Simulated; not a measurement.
**CH$_{6}$NOSi···HCl (doublet): density, localisation and related maps**

Input

```
crystal:
  periodic: [false, false, false]
  atoms:
    - { symbol: Si, position_ang: [0.0, 0.0, 0.0] }
    - { symbol: H, position_ang: [0.0, 0.0, 1.71] }
    - { symbol: "N", position_ang: [1.7163, 0.0, -0.6061] }
    - { symbol: H, position_ang: [2.2145, -0.918, -0.7868] }
    - { symbol: H, position_ang: [2.2175, 0.918, -0.7783] }
    - { symbol: H, position_ang: [-0.6877, 1.1914, -0.4862] }
    - { symbol: O, position_ang: [-0.7913, -1.3709, -0.5594] }
    - { symbol: C, position_ang: [-1.5365, -2.2685, 0.2501] }
    - { symbol: H, position_ang: [-1.2251, -2.1576, 1.3097] }
    - { symbol: H, position_ang: [-2.6187, -2.04, 0.1571] }
    - { symbol: H, position_ang: [-1.349, -3.3106, -0.083] }
    - { symbol: Cl, position_ang: [0.0, 0.0, 3.38] }
magnetization:
  spin_polarized: true
  initial_magnetization: 1
basis:
  gaussian: { orbitals: "6-31G*" }
hamiltonian:
  xc: pbe
  dispersion: d4
relax:
  f_tol: 0.15
  max_steps: 25
  restrain:
    - { distance: [1, 11], at: 1.37, k: 30.0 }
    - { distance: [0, 1], at: 2.66, k: 30.0 }
output:
  orbitals: {}
```

Command:

```sh
dft run input.yaml --threads 4 --pin off --max-ram 5120MiB --backend cpu --events-out ev --progress --plain --runs-dir out
```

The fields are those of the run's last geometry, not of the input's.

Not at a stationary point (largest force 0.6 eV/Å).

All numbers below come from an electronic-structure code, UKS PBE-D4/6-31G*.

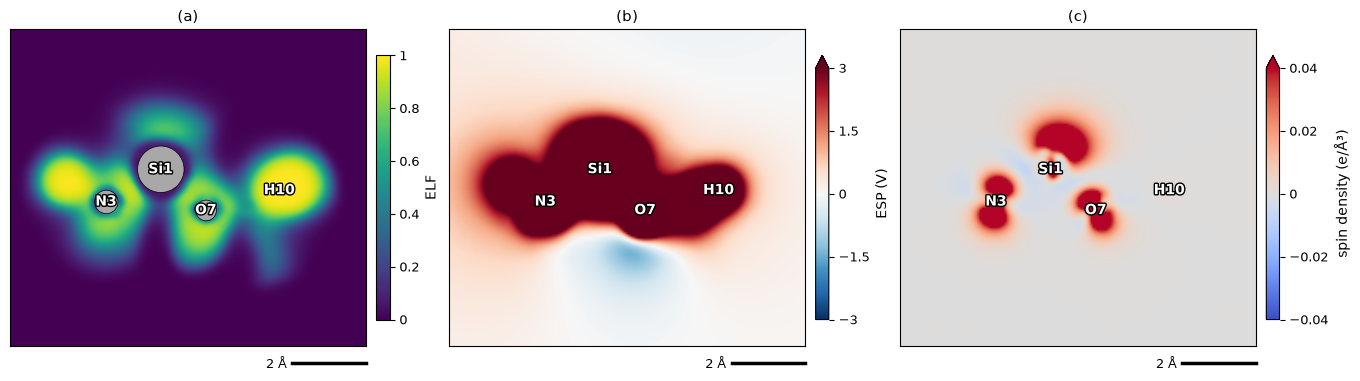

Figure 1. (a) ELF; (b) electrostatic potential; (c) spin density (α minus β) on the plane of atoms N3, Si1 and O7. Grey discs cover the atomic cores in the ELF map.

What do the fields say about this system?

The plane passes through Si, N, O and H nuclei. Si–O (1.67 Å): the ELF peaks at about 0.85 between the atoms; a polar covalent bond. Si–N (1.73 Å): the ELF peaks at about 0.90 between the atoms, as expected for a shared but strongly polarised pair. The ELF also peaks beside O7, away from the bonds: non-bonding electrons, paired or unpaired. The unpaired spin (1 electron) lies mostly on Si1 (about 0.5), N3 (about 0.1), O7 (about 0.1), Cl12 (about 0.1), H6 (about 0.1) and H2 (about 0.1), in electrons by Hirshfeld's partition. Outside the dense part of the complex the potential is most negative (−1.4 V) near O7.

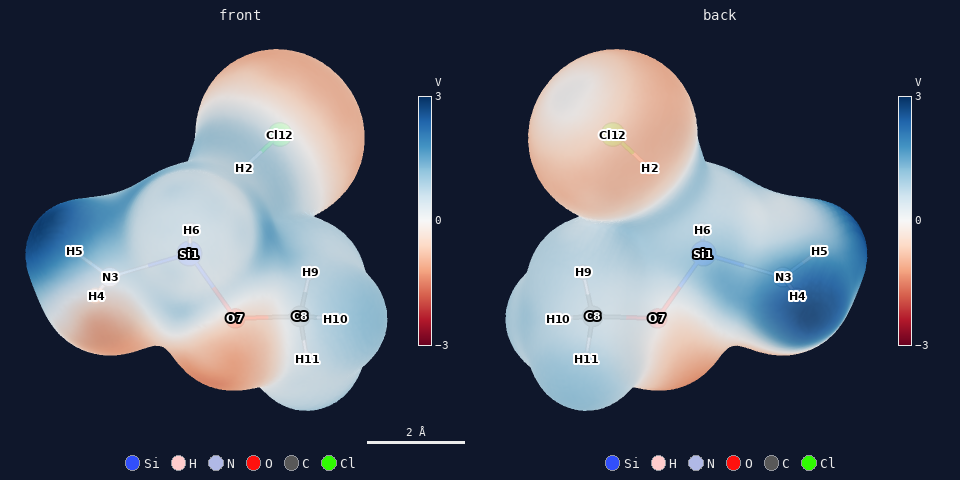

Figure 2. The electrostatic potential painted on the density surface at 0.004 e/bohr³, seen from the front and from behind; the colour scale runs from red (negative) to blue (positive).

Where is the surface potential most negative and most positive?

The most negative region (about −1.3 V, or −30 kcal/mol for a unit charge) lies over O7, the most positive (about +2.8 V, or +65 kcal/mol for a unit charge) over H4 and H5. O7 is a likely acceptor of a hydrogen bond.

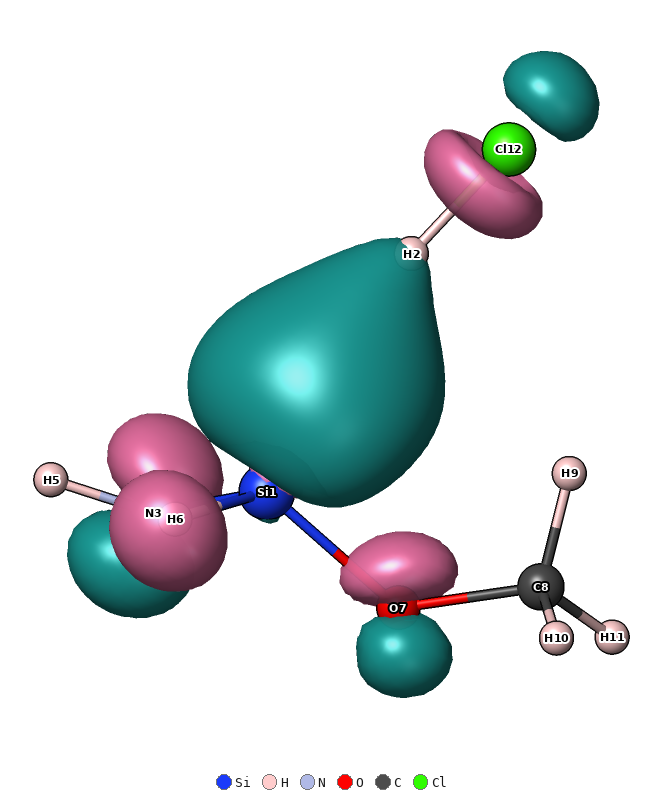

Figure 3. One frontier orbital at ±0.15 Å⁻³ᐟ² (teal and pink are the two phases), seen at a tilt.

Which orbital is it: HOMO (β) or LUMO (β)?

The LUMO (β), at −3.37 eV. It lies mainly on Si1 (about 50 %), N3 (about 10 %), Cl12 (about 10 %), H2 (about 10 %), O7 (about 10 %) and H6 (about 5 %).

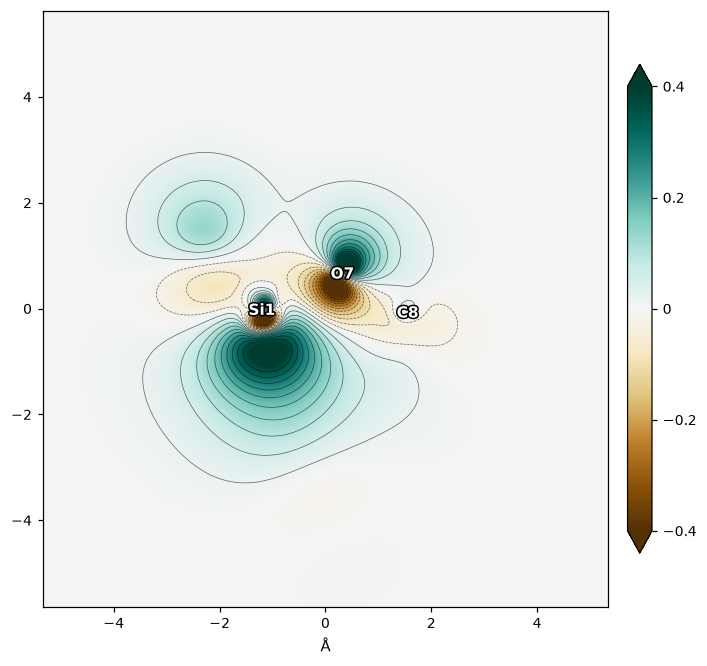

Figure 4. The HOMO (α) on the plane of atoms Si1, O7 and C8 (values in Å⁻³ᐟ²; the overall sign is arbitrary).

Describe this orbital and give its energy.

Its weight (Hirshfeld) is mainly on Si1 (about 45 %), N3 (about 15 %), O7 (about 10 %), Cl12 (about 10 %), H6 (about 10 %) and H2 (about 5 %). Its energy is −4.58 eV.

Cost: the PBE-D4/6-31G* relaxation behind this (12 atoms in its input) needed 27 s of wall time on 4 threads of Arm Neoverse V1, with a peak memory of 0.22 GiB. The host was shared, and the program was a development build.
